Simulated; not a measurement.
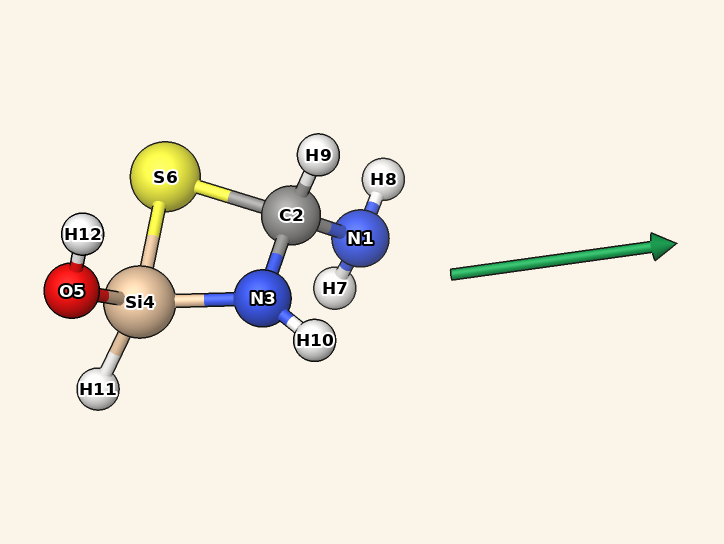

The arrow beside the molecule shows the direction of the dipole moment, from the negative to the positive end (its length means nothing). The geometry was computed by an optimisation with PBE0-D4/def2-TZVP. No frequency run is at hand to confirm it as a minimum. Method: RKS PBE0-D4/def2-TZVP.

Question: Estimate the dipole moment.

Answer: 2.10 D; it points from the side of O5, H11 to the side of H8 (the outermost atoms at the two ends).

Timing: the PBE0-D4/def2-TZVP relaxation behind this (12 atoms in its input) took 23 s of wall time on one NVIDIA H100 GPU, with 2 threads of AMD EPYC 7R13. The host and GPU were shared with other jobs. The program was a development build.
